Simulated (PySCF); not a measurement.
**Run report: C$_{6}$H$_{5}$NS, excited-state calculation**

System: C$_{6}$H$_{5}$NS, SMILES CC#Cc1ccsn1.
Method: TDDFT BP86/def2-SVP, vertical, gas phase, core orbitals frozen in the response (PySCF 2.14.0).

The geometry comes from this level: GFN2-xTB. It belongs to a series of runs on one base structure; here: BP86/def2-SVP; 1 states.

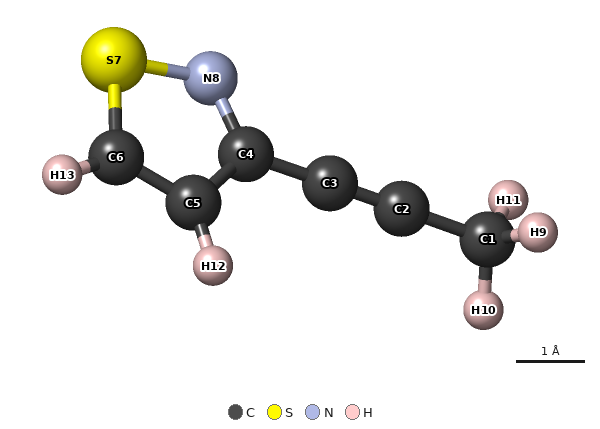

Figure 1. The structure (ball-and-stick view, seen at a tilt; atoms are numbered from 1 in the order of the input). Bond lengths as drawn: C–C 1.20 to 1.44 Å, C–H 1.07 to 1.09 Å, C–N 1.32 Å, C–S 1.72 Å and N–S 1.62 Å.

## Key numbers

| quantity | value |
| --- | --- |
| outcome | converged |
| total energy | −684.217470 hartree |
| HOMO | −5.78 eV |
| LUMO | −1.91 eV |
| dipole moment | 2.16 D |
| mean polarisability | 86.92 a.u. |
| lowest excitation | 4.59 eV |
| hardware | 1 CPU thread, shared host |
| wall time | 27 s |
| peak memory | 0.5 GiB |

Settings noted for this run: BP86/def2-SVP; 1 states.

## Input file
```
{"job": {"kind": "uv", "xc": "BP86", "basis": "def2-SVP", "nstates": 1, "ntriplets": 0, "tda": false}, "charge": 0, "multiplicity": 1}
C     -3.131779    -0.092359     0.036399
C     -1.700527     0.087802     0.050889
C     -0.506220     0.233976     0.061221
C      0.894076     0.392317     0.070531
C      1.814573    -0.663390    -0.183446
C      3.087971    -0.194714    -0.102755
S      3.061323     1.482158     0.273145
N      1.439927     1.562980     0.322244
H     -3.479849    -0.224197    -0.988277
H     -3.403643    -0.974000     0.617021
H     -3.620442     0.781678     0.465818
H      1.527082    -1.674418    -0.404210
H      4.013122    -0.717345    -0.236309
```

The first line tells a small driver script what to run in PySCF; the rest is the geometry in Å.

Command:
```bash
OMP_NUM_THREADS=1 python <driver script> task.json out
```

## Log
```
coarse grid: 12304 points
cycle   1  E = -684.0287636477  dE =  1.243e+00  |g| = 5.522e-01  |ddm| = 4.790e+00
cycle   2  E = -683.8656970611  dE =  1.631e-01  |g| = 9.218e-01  |ddm| = 2.026e+00
cycle   3  E = -684.0927779272  dE = -2.271e-01  |g| = 2.829e-01  |ddm| = 1.533e+00
cycle   4  E = -684.1126437968  dE = -1.987e-02  |g| = 1.059e-01  |ddm| = 3.968e-01
cycle   5  E = -684.1146460013  dE = -2.002e-03  |g| = 6.001e-02  |ddm| = 1.743e-01
cycle   6  E = -684.1156247718  dE = -9.788e-04  |g| = 1.593e-02  |ddm| = 7.465e-02
cycle   7  E = -684.1156789899  dE = -5.422e-05  |g| = 5.662e-03  |ddm| = 2.111e-02
cycle   8  E = -684.1156872267  dE = -8.237e-06  |g| = 1.273e-03  |ddm| = 7.840e-03
final grid: 116848 points
cycle   9  E = -684.2174613801  dE = -2.575e-05  |g| = 5.831e-03  |ddm| = 4.889e-02
cycle  10  E = -684.2174234002  dE =  3.798e-05  |g| = 1.264e-02  |ddm| = 2.151e-02
cycle  11  E = -684.2174679577  dE = -4.456e-05  |g| = 3.097e-03  |ddm| = 1.832e-02
cycle  12  E = -684.2174703514  dE = -2.394e-06  |g| = 5.563e-04  |ddm| = 3.784e-03
cycle  13  E = -684.2174704485  dE = -9.711e-08  |g| = 2.068e-04  |ddm| = 8.962e-04
cycle  14  E = -684.2174704580  dE = -9.504e-09  |g| = 7.152e-05  |ddm| = 2.788e-04
cycle  15  E = -684.2174704594  dE = -1.382e-09  |g| = 2.147e-05  |ddm| = 1.074e-04
cycle  16  E = -684.2174704596  dE = -1.342e-10  |g| = 3.707e-06  |ddm| = 3.051e-05
```

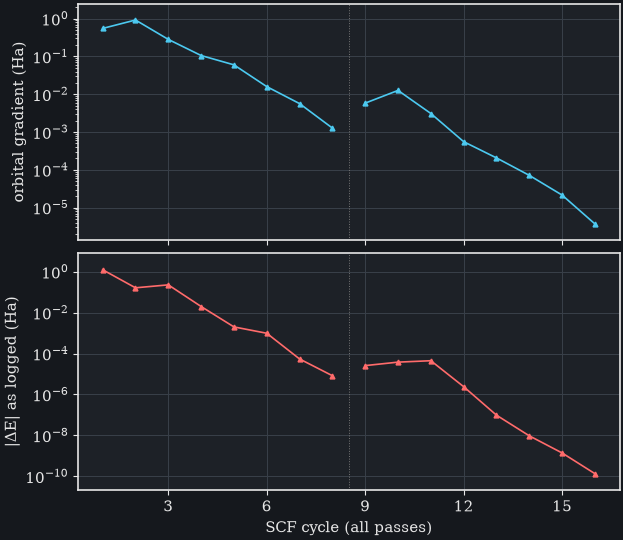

Figure 2. Convergence of the self-consistent field: orbital gradient and size of the energy change against the SCF cycle. The dotted line marks the change from a coarse to the final integration grid. The first 8 cycles use a coarse grid, the final grid takes over at cycle 9, and the field converges after 16 cycles in all.

```
converged SCF energy = -684.2174704596

Static polarisability (au): isotropic 86.925, principal 42.038 69.673 149.063

Singlet excitations
state   eV       nm        f      main configurations
  1   4.5920    270.0   0.14893   H->L 0.83
```

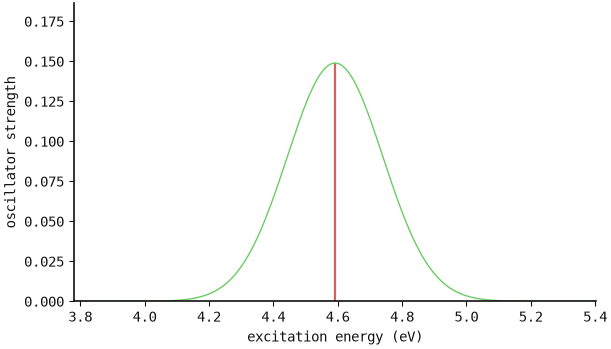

Figure 3. Computed excitations as sticks (degenerate states added up, dark ones marked on the axis), with a Gaussian envelope of 0.35 eV full width at half maximum, scaled to the tallest. Of the 1 states the lowest lies at 4.59 eV (f = 0.149); the strongest line is at 4.59 eV, or 270 nm (f = 0.149).

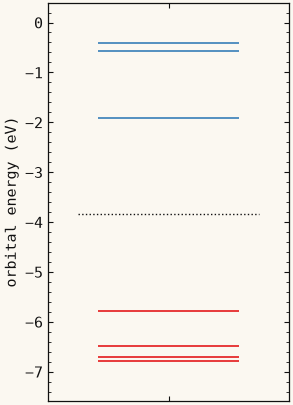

Figure 4. Orbital energies near the frontier; the dotted line parts filled from empty levels, and levels within 0.02 eV of each other stand side by side. Highest filled −5.78 eV, lowest empty −1.91 eV, 3.87 eV apart.

Hardware used: one thread of Arm Neoverse N1. The machine was shared with other jobs.
